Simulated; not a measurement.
# GeF2 (model cell, started as rutile): relaxing the cell for a phonon run

Task: relax GeF2 (model cell, started as rutile) tightly.

Main program and level: unnamed code; DFT PBE, scalar-relativistic, plane waves, PAW.

The structure was built from a prototype and need not be the compound's stable phase.

### Step 1. The structure

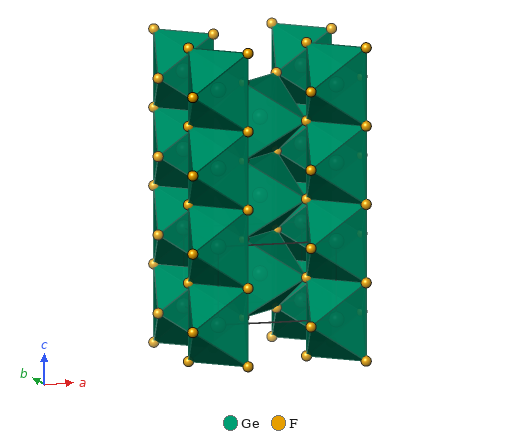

Start, viewed slightly off an axis; germanium teal, fluorine orange. 1×1×3 cells are drawn. Some periodic images of atoms are drawn too.

### Step 2. Probe on a coarse mesh

First a cheap look: the gap decides the mesh and the occupations, the pressure tells how far the cell has to move.

The input, input.yaml:

```yaml
crystal:
  lattice:
    - [5.1959, 0.0, 0.0]
    - [0.0, 5.1959, 0.0]
    - [0.0, 0.0, 3.35136]
  atoms:
    - { symbol: Ge, position: [0.0, 0.0, 0.0] }
    - { symbol: Ge, position: [0.5, 0.5, 0.5] }
    - { symbol: F, position: [0.305, 0.305, 0.0] }
    - { symbol: F, position: [0.695, 0.695, 0.0] }
    - { symbol: F, position: [0.805, 0.195, 0.5] }
    - { symbol: F, position: [0.195, 0.805, 0.5] }
kpoints:
  mp_grid: { grid: [4, 4, 6] }
hamiltonian:
  xc: pbe
scf:
  occupations: { method: gaussian, width: 0.1 }
output:
  forces: true
  stress: true
  eigenvalues: true
```

The run is started by

```
$ dft run input.yaml --threads 8 --pin off --max-ram 14336MiB --backend cpu --events-out ev --progress --plain --runs-dir out
```

Numbers of over 12 decimals in the logs are rounded to 6 here.

Log:

```text
Engine: dft, aarch64-unknown-linux-gnu
Pseudopotentials: kind: paw
Pseudopotential: Ge, paw, valence charge 14, recommended cutoff 420 eV (normal), Ge.paw
Pseudopotential: F, paw, valence charge 7, recommended cutoff 420 eV (normal), F.paw
Functional definition: PBE
  parameter kappa = 0.804
  parameter beta = 0.066725
  exchange = pbe_x(kappa = kappa, mu = beta*pi^2/3)
[...]
k-point 0: bands = [... 24 lower, 1.0393, 1.0393, 1.3611, 4.8447, 7.7654, 7.7654, 10.9086, 10.9086, ... 1 higher]
  k-point 1: bands = [... 24 lower, 1.0114, 1.2883, 1.8160, 4.9451, 8.3733, 8.3733, 10.1685, 10.9316, ... 1 higher]
  k-point 2: bands = [... 24 lower, 0.8905, 1.0680, 3.1575, 4.8519, 9.3605, 9.5786, 9.5786, 10.3066, ... 1 higher]
  k-point 23: bands = [... 24 lower, 0.9861, 0.9861, 3.6570, 3.6570, 9.7172, 9.7172, 9.7802, 9.7802, ... 1 higher]
[key lines of the parts left out:]
SCF converged after 7 iterations
Free energy (F): -11823.812816 eV
Fermi energy:    6.355250 eV
P = ⅓ Tr σ = 6.9834 GPa (69.834 kbar)
```

The job ended after 0.63 s (8 threads of Arm Neoverse V2, shared host; peak memory 0.46 GiB).

A gap read on the k-mesh alone can miss the band edges.

This step gave:

| Quantity | Value |
| --- | --- |
| pressure | 6.983 GPa |
| gap on the k-mesh | 2.820 eV |
| volume per atom | 15.08 Å³ |
| direct gap on mesh | 2.921 eV |

The coarse mesh shows a gap of 2.82 eV and a pressure of 7.0 GPa.

### Step 3. Relaxation

Harmonic phonons are second derivatives at a point where the forces vanish, and they are wanted at zero stress, so atoms and cell are relaxed first.

input.yaml, as its differences from that of step 2:

```diff
@@ -17,3 +17,3 @@
 scf:
-  occupations: { method: gaussian, width: 0.1 }
+  occupations: { method: gaussian, width: 0.02 }
 output:
@@ -22 +22,10 @@
   eigenvalues: true
+  write_density: true
+  write_potential: true
+  elf: true
+  volumetric_format: npy
+relax:
+  adjacent_minimum: "off"
+  f_tol: 0.005
+  max_steps: 80
+  cell: { stress_tol: 0.05 }
```

Log:

```text
[...]
Crystal: 6 atoms, lattice volume = 90.478 Å³
Basis set: ecut = 420 eV, 1787 PW (Γ), exchange–correlation on 72×72×48 points (8 copies of the dense FFT grid, shifted against one another)
Bands: 34, of which v1, the nominal top of the filled ones, is band 28 counted from 1 (27 counted from 0)
Symmetry: 16 space group operations
[...]
k-points: 24 of 96
[...]
SCF iter   1: F=—  HF=-11823.812205 eV  |F-HF|=—  |Δ(HF+E_count)|=         —  Δρ=2.92e-3  dr2=2.07e-3  ethr=1.77e-3  ⟨swp⟩=6.1  Hψ=3155  notcnv=0
[...]
SCF iter   7: F=-11823.812816 eV  HF=-11823.812816 eV  |F-HF|=1.24e-9  |Δ(HF+E_count)|=   5.70e-9  Δρ=4.60e-6  dr2=9.44e-9  ethr=1.79e-10  ⟨swp⟩=10.2  Hψ=5361  notcnv=0
SCF 1 converged in 7 iterations: F = -11823.812816 eV  dr2 = 9.44e-9
[...]
relax step   1: F+E_penalty+E_count = -11823.81281645 eV  Δ(F+E_penalty+E_count) = +0.000e0 eV  max|allowed force component| = 2.257e-1 eV/Å  Δτ_max = 0.0000 Å  P = +6.983 GPa  Ω = 90.478 Å³  (7 SCF iters, dr2 threshold 1.00e-7 eV, accepted)
Crystal: 6 atoms, lattice volume = 96.195 Å³
Basis set: ecut = 420 eV, 1899 PW (Γ), exchange–correlation on 72×72×48 points (8 copies of the dense FFT grid, shifted against one another)
[...]
iter 1 solved again at ethr=8.35e-5 eV; its pass at ethr=3.10e-3 eV (dr2=4.68e-2 eV) is discarded
[...]
SCF iter   7: F=-11823.949961 eV  HF=-11823.949960 eV  |F-HF|=5.04e-8  |Δ(HF+E_count)|=   2.21e-6  Δρ=5.61e-6  dr2=3.28e-8  ethr=1.07e-9  ⟨swp⟩=9.0  Hψ=5730  notcnv=0
SCF 2 converged in 7 iterations: F = -11823.949961 eV  dr2 = 3.28e-8
relax step   2: F+E_penalty+E_count = -11823.94996052 eV  Δ(F+E_penalty+E_count) = -1.371e-1 eV  max|allowed force component| = 1.013e-1 eV/Å  Δτ_max = 0.0031 Å  P = +0.864 GPa  Ω = 96.195 Å³  energy of the carried Pulay correction = -1.826e-2 eV  (7 SCF iters, dr2 threshold 6.00e-7 eV, accepted)
Crystal: 6 atoms, lattice volume = 96.970 Å³
Basis set: ecut = 420 eV, 1931 PW (Γ), exchange–correlation on 72×72×48 points (8 copies of the dense FFT grid, shifted against one another)
[...]
SCF iter   5: F=-11823.956616 eV  HF=-11823.956616 eV  |F-HF|=1.70e-7  |Δ(HF+E_count)|=   9.59e-7  Δρ=2.46e-5  dr2=4.01e-7  ethr=1.07e-9  ⟨swp⟩=9.0  Hψ=5704  notcnv=0
SCF 3 converged in 5 iterations: F = -11823.956616 eV  dr2 = 4.01e-7
relax step   3: F+E_penalty+E_count = -11823.95661628 eV  Δ(F+E_penalty+E_count) = -6.656e-3 eV  max|allowed force component| = 6.674e-2 eV/Å  Δτ_max = 0.0037 Å  P = -0.026 GPa  Ω = 96.970 Å³  energy of the carried Pulay correction = -2.065e-2 eV  (5 SCF iters, dr2 threshold 6.00e-7 eV, accepted)
[... from here on, the SCF cycles and remarks between the steps are left out ...]
relax step   4: F+E_penalty+E_count = -11823.96092926 eV  Δ(F+E_penalty+E_count) = -4.313e-3 eV  max|allowed force component| = 2.373e-2 eV/Å  Δτ_max = 0.0145 Å  P = -0.045 GPa  Ω = 96.826 Å³  energy of the carried Pulay correction = -2.021e-2 eV  (5 SCF iters, dr2 threshold 6.00e-7 eV, accepted)
relax step   5: F+E_penalty+E_count = -11823.96286785 eV  Δ(F+E_penalty+E_count) = -1.939e-3 eV  max|allowed force component| = 7.561e-4 eV/Å  Δτ_max = 0.0053 Å  P = -0.005 GPa  Ω = 96.624 Å³  energy of the carried Pulay correction = -1.959e-2 eV  (4 SCF iters, dr2 threshold 2.81e-7 eV, accepted)
relax step   6: F+E_penalty+E_count = -11823.99673792 eV  Δ(F+E_penalty+E_count) = -3.387e-2 eV  max|allowed force component| = 1.527e-3 eV/Å  Δτ_max = 0.0000 Å  P = +0.655 GPa  Ω = 96.624 Å³  stress off target by 1.06e0 GPa  SCF on the basis re-selected at this cell (its energy is not comparable with the rows above)  (8 SCF iters)
relax step   7: F+E_penalty+E_count = -11823.99724289 eV  Δ(F+E_penalty+E_count) = -5.050e-4 eV  max|allowed force component| = 1.118e-3 eV/Å  Δτ_max = 0.0052 Å  P = +0.039 GPa  Ω = 97.361 Å³  energy of the carried Pulay correction = -2.309e-3 eV  (5 SCF iters, dr2 threshold 6.00e-7 eV, accepted)
relax step   8: F+E_penalty+E_count = -11823.99712789 eV  Δ(F+E_penalty+E_count) = +1.150e-4 eV  max|allowed force component| = 1.106e-4 eV/Å  Δτ_max = 0.0001 Å  P = -0.002 GPa  Ω = 97.403 Å³  energy of the carried Pulay correction = -2.441e-3 eV  (4 SCF iters, dr2 threshold 1.55e-8 eV, accepted)
relax step   9: F+E_penalty+E_count = -11823.99959824 eV  Δ(F+E_penalty+E_count) = -2.470e-3 eV  max|allowed force component| = 2.128e-4 eV/Å  Δτ_max = 0.0000 Å  P = +0.015 GPa  Ω = 97.403 Å³  stress off target by 7.19e-2 GPa  SCF on the basis re-selected at this cell (its energy is not comparable with the rows above)  (6 SCF iters)
relax step  10: F+E_penalty+E_count = -11823.99963146 eV  Δ(F+E_penalty+E_count) = -3.321e-5 eV  max|allowed force component| = 1.006e-4 eV/Å  Δτ_max = 0.0006 Å  P = -0.002 GPa  Ω = 97.407 Å³  energy of the carried Pulay correction = +2.916e-6 eV  (4 SCF iters, dr2 threshold 1.29e-8 eV, accepted)
[...]
SCF iter   1: F=—  HF=-11823.999180 eV  |F-HF|=—  |Δ(HF+E_count)|=         —  Δρ=1.53e-5  dr2=2.69e-8  ethr=2.03e-7  ⟨swp⟩=3.0  Hψ=4936  notcnv=0
eigensolver tolerance schedule: the retry pair's looser diagonalisation over-reported the residual by 4222.54 of it (diagonalisation noise at 0.38 of the residual, at the tolerance the schedule requests for it); recorded, not acted on — ethr = c·dr2/N_el stays at c = 1.0e-1
SCF iter   2: F=—  HF=-11823.999636 eV  |F-HF|=—  |Δ(HF+E_count)|=   4.56e-4  Δρ=7.82e-6  dr2=8.87e-9  ethr=4.80e-11  ⟨swp⟩=2.1  Hψ=1492  notcnv=0
[...]
SCF iter   5: F=-11823.999638 eV  HF=-11823.999638 eV  |F-HF|=3.95e-10  |Δ(HF+E_count)|=   1.45e-9  Δρ=3.49e-7  dr2=5.83e-11  ethr=1.00e-12  ⟨swp⟩=5.1  Hψ=3569  notcnv=0
SCF 11 converged in 5 iterations: F = -11823.999638 eV  dr2 = 5.83e-11
relax step  11: F+E_penalty+E_count = -11823.99963761 eV  Δ(F+E_penalty+E_count) = -6.158e-6 eV  max|allowed force component| = 1.167e-4 eV/Å  Δτ_max = 0.0000 Å  P = -0.002 GPa  Ω = 97.407 Å³  stress off target by 8.88e-3 GPa  SCF on the basis re-selected at this cell (its energy is not comparable with the rows above)  (5 SCF iters)
[...]
SCF converged after 5 iterations
Free energy (F): -11823.999638 eV
[...]
Internal energy: -11823.999638 eV  (E = F + TS)
E sigma→0 (E₀):  -11823.999638 eV
Fermi energy:    5.173743 eV
[...]
--- Forces (eV/Å), atoms counted from 1 ---
  atom   1  Ge     0.00000000     0.00000000     0.00000000
  atom   2  Ge     0.00000000     0.00000000     0.00000000
  atom   3  F     -0.00011669    -0.00011669     0.00000000
  atom   4  F      0.00011669     0.00011669     0.00000000
  atom   5  F     -0.00011669     0.00011669     0.00000000
  atom   6  F      0.00011669    -0.00011669     0.00000000
  max |Σ_I F_I| component: 0.00e0 eV/Å
--- Stress (GPa, compression-positive) ---
       -0.007633       0.000000       0.000000
        0.000000      -0.007633       0.000000
        0.000000       0.000000       0.008877
  P = ⅓ Tr σ = -0.0021 GPa (-0.021 kbar)
--- Band table (eV; the first three rows and the last of 24) ---
  k-point 0: bands = [... 24 lower, 0.5357, 0.5357, 0.8124, 3.5855, 6.6807, 6.6807, 9.3442, 9.8682, ... 2 higher]
  k-point 1: bands = [... 24 lower, 0.5016, 0.7423, 0.8822, 3.6668, 7.2185, 7.2185, 8.7596, 9.8530, ... 2 higher]
  k-point 2: bands = [... 24 lower, 0.3932, 0.5375, 2.0761, 3.5932, 8.1605, 8.3447, 8.3447, 9.0299, ... 2 higher]
  k-point 23: bands = [... 24 lower, 0.4925, 0.4925, 2.4900, 2.4900, 8.5352, 8.5352, 8.8052, 8.8052, ... 2 higher]
--- Relaxed structure (8 steps of the walk, 8 accepted, 3 SCFs on fresh bases) ---
  F+E_penalty+E_count = -11823.99963761 eV   max|allowed force component| = 1.167e-4 eV/Å   (the final SCF, on the basis selected at the relaxed cell)
  cell:  # Å, volume = 97.4074 Å³
    - [5.239046, 0, 0.0]
    - [0, 5.239046, 0.0]
    - [0.0, 0.0, 3.548848]
  atoms:
    - { symbol: Ge, position: [0, 0, 0.0] }
    - { symbol: Ge, position: [0.5, 0.5, 0.5] }
    - { symbol: F, position: [0.303027, 0.303027, 0.0] }
    - { symbol: F, position: [0.696973, 0.696973, 0.0] }
    - { symbol: F, position: [0.803027, 0.196973, 0.5] }
    - { symbol: F, position: [0.196973, 0.803027, 0.5] }
```

Wall time 7.4 s (8 threads); peak memory 0.51 GiB; 51 s of CPU time.

The steps of the relaxation:

| step | energy less that of the first step (eV) | largest force component (eV/Å) | pressure (GPa) | volume (Å³) |
| --- | --- | --- | --- | --- |
| 1 | 0.0000 | 0.2257 | 6.98 | 90.48 |
| 2 | -0.1371 | 0.1013 | 0.86 | 96.19 |
| 3 | -0.1438 | 0.0667 | -0.03 | 96.97 |
| 4 | -0.1481 | 0.0237 | -0.05 | 96.83 |
| 5 | -0.1501 | 0.0008 | 0.00 | 96.62 |
| 6* | -0.1839 | 0.0015 | 0.66 | 96.62 |
| 7 | -0.1844 | 0.0011 | 0.04 | 97.36 |
| 8 | -0.1843 | 0.0001 | 0.00 | 97.40 |
| 9* | -0.1868 | 0.0002 | 0.01 | 97.40 |
| 10 | -0.1868 | 0.0001 | 0.00 | 97.41 |
| 11* | -0.1868 | 0.0001 | 0.00 | 97.41 |

Relaxation steps marked * repeat the geometry before them on a plane-wave basis chosen anew for their cell, so energy and pressure can jump there.

Forces are held to the 16 operations that the run works with; a distortion that breaks them can't arise in this run.

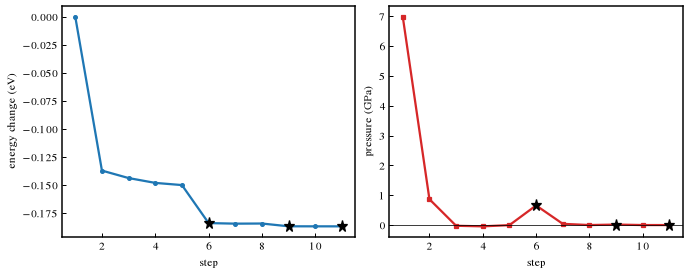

Energy and pressure along the relaxation. Stars mark steps on a basis chosen anew.

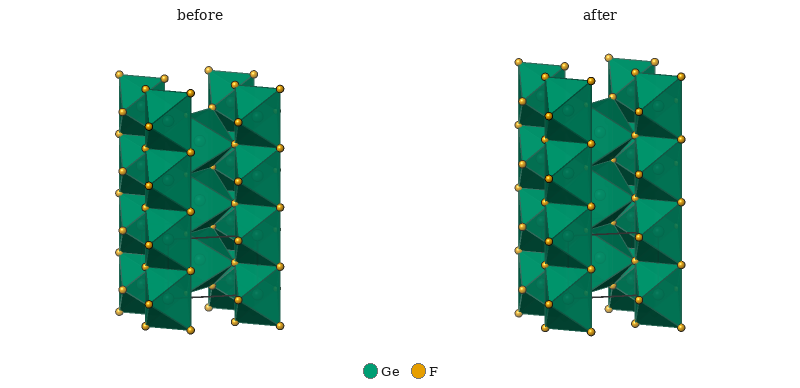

Before and after, at one scale.

| conventional cell, symmetrised | before | after | change |
| --- | --- | --- | --- |
| a (Å) | 5.196 | 5.239 | +0.8 % |
| b (Å) | 5.196 | 5.239 | +0.8 % |
| c (Å) | 3.351 | 3.549 | +5.9 % |
| volume (Å³/atom) | 15.08 | 16.23 | +7.7 % |

The atoms that moved most (Å, as changes of fractional coordinates times the final cell):

| atom | dx | dy | dz | length |
| --- | --- | --- | --- | --- |
| F4 | 0.010 | 0.010 | 0.000 | 0.015 |
| F3 | -0.010 | -0.010 | 0.000 | 0.015 |
| F6 | 0.010 | -0.010 | 0.000 | 0.015 |
| F5 | -0.010 | 0.010 | 0.000 | 0.015 |

Final coordinates:

```cif
data_structure
_symmetry_space_group_name_H-M 'P 1'
_symmetry_Int_Tables_number 1
_cell_length_a 5.2390
_cell_length_b 5.2390
_cell_length_c 3.5488
_cell_angle_alpha 90.000
_cell_angle_beta 90.000
_cell_angle_gamma 90.000
_cell_volume 97.41
loop_
_atom_site_label
_atom_site_type_symbol
_atom_site_fract_x
_atom_site_fract_y
_atom_site_fract_z
_atom_site_occupancy
Ge1 Ge 0.00000 0.00000 0.00000 1
Ge2 Ge 0.50000 0.50000 0.50000 1
F3 F 0.30303 0.30303 0.00000 1
F4 F 0.69697 0.69697 0.00000 1
F5 F 0.80303 0.19697 0.50000 1
F6 F 0.19697 0.80303 0.50000 1
```

This step gave:

| Property | Result |
| --- | --- |
| pressure | -0.002130 GPa |
| gap on the k-mesh | 3.014 eV |
| volume per atom | 16.23 Å³ |
| direct gap on mesh | 3.095 eV |

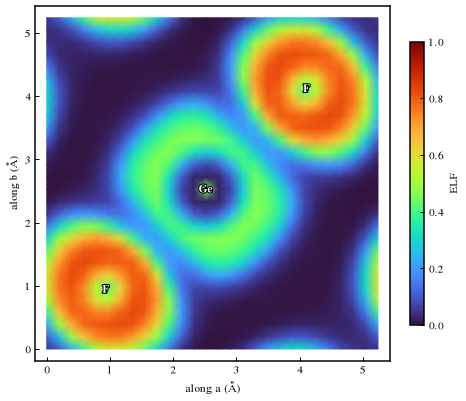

ELF in the ab plane at fractional z = 0.000, with atoms of Ge and F within 0.2 Å of it. It is the smooth field of the valence electrons, not physical close to the nuclei. The map starts off the cell's origin, so that atoms lie inside it.

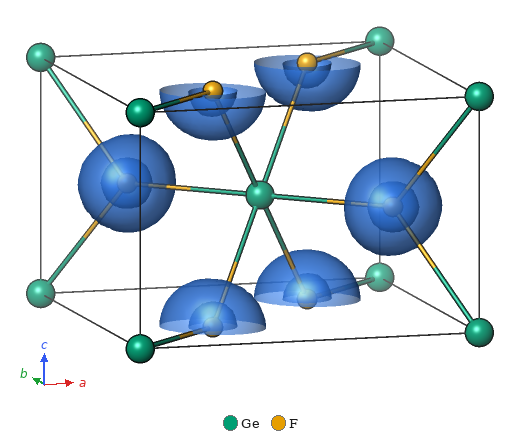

Surface of ELF = 0.75.

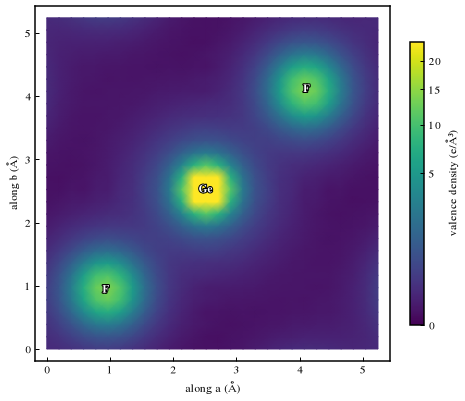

Valence density in the ab plane at fractional z = 0.000, with atoms of Ge and F within 0.2 Å of it. It is the smooth field of the valence electrons, not physical close to the nuclei. The map starts off the cell's origin, so that atoms lie inside it. The colour scale is stretched toward low values.

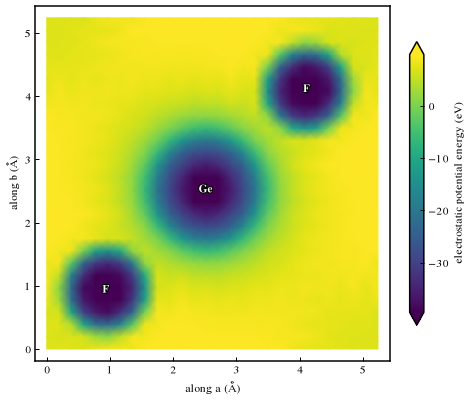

Electrostatic potential energy in the ab plane at fractional z = 0.000, with atoms of Ge and F within 0.2 Å of it. With pseudopotentials it is smooth inside the atoms' cores, unlike the true potential. The map starts off the cell's origin, so that atoms lie inside it.

In this step the volume went from 15.08 to 16.23 Å³/atom.

### Step 4. Relaxing to small forces for the phonons

Phonons need a cell at rest on their own settings, so the relaxation is repeated with tight tolerances on forces and stress, using the mesh and the filling of the phonon run that follows.

The input, input.yaml:

```yaml
crystal:
  lattice:
    - [5.2390464767, 0.0, 0.0]
    - [0.0, 5.2390464767, 0.0]
    - [0.0, 0.0, 3.5488479333]
  atoms:
    - { symbol: Ge, position: [0.0, 0.0, 0.0] }
    - { symbol: Ge, position: [0.5, 0.5, 0.5] }
    - { symbol: F, position: [0.3030272295, 0.3030272295, 0.0] }
    - { symbol: F, position: [0.6969727705, 0.6969727705, 0.0] }
    - { symbol: F, position: [0.8030272295, 0.1969727705, 0.5] }
    - { symbol: F, position: [0.1969727705, 0.8030272295, 0.5] }
kpoints:
  mp_grid: { grid: [4, 4, 8] }
hamiltonian:
  xc: pbe
scf:
  occupations: { method: fixed }
output:
  forces: true
  stress: true
  eigenvalues: true
relax:
  adjacent_minimum: "off"
  f_tol: 0.001
  max_steps: 60
  cell: { stress_tol: 0.01 }
```

Log:

```text
[...]
Crystal: 6 atoms, lattice volume = 97.407 Å³
Basis set: ecut = 420 eV, 1915 PW (Γ), exchange–correlation on 72×72×48 points (8 copies of the dense FFT grid, shifted against one another)
Bands: 34, of which v1, the nominal top of the filled ones, is band 28 counted from 1 (27 counted from 0)
[... 1 set-up line as in the run before ...]
[...]
k-points: 30 of 128
[...]
cell:  # Å, volume = 97.4074 Å³
    - [5.2390464767, 0.0, 0.0]
    - [0.0, 5.2390464767, 0.0]
    - [0.0, 0.0, 3.5488479333]
  atoms:
    - { symbol: Ge, position: [0.0, 0.0, 0.0] }
    - { symbol: Ge, position: [0.5, 0.5, 0.500000] }
    - { symbol: F, position: [0.3030272295, 0.3030272295, 0.0] }
    - { symbol: F, position: [0.6969727705, 0.6969727705, 0.0] }
    - { symbol: F, position: [0.803027, 0.196973, 0.500000] }
    - { symbol: F, position: [0.196973, 0.803027, 0.500000] }
[key lines of the parts left out:]
SCF converged after 6 iterations
Free energy (F): -11823.999783 eV
Fermi energy:    3.679640 eV
P = ⅓ Tr σ = -0.0013 GPa (-0.013 kbar)
```

The job ended after 1.7 s (8 threads; peak memory 0.51 GiB).

Little changed from the start: no atom moved by 0.005 Å and no cell edge by 0.1 %.

This step gave:

```yaml
pressure: -0.001283 GPa
gap_on_the_k_mesh: 3.001 eV
```

The largest force component left is 0.091 meV/Å and the pressure is -0.001 GPa, within the tolerances set. The cell now holds 16.23 Å³/atom.

### Step 5. Summary of results

| Quantity | Value |
| --- | --- |
| space group after relaxation (within 0.01 Å) | P4_2/mnm |
| lattice constant a | 5.239 Å |
| lattice constant b | 5.239 Å |
| lattice constant c | 3.549 Å |
| volume per atom | 16.2 Å³ |
| gap on the k-mesh | 3.00 eV |

**Reading.** The largest force component left is 0.091 meV/Å and the pressure is -0.001 GPa, within the tolerances set. The cell now holds 16.23 Å³/atom. The relaxation keeps the symmetry of its start, so it says nothing on stability against lower symmetry. The starting cell was built on a prototype and not taken from a measurement, so the phase need not exist.

[Logs are printed without paths, hosts, clocks, repeated set-up lines and the standing remarks that a program may print on its own settings, such as how far it seeks lower states.]

[Hosts, paths, dates, database ids (printed as entryN), source tags and the programs' standing remarks are cut or masked in the printed files.]
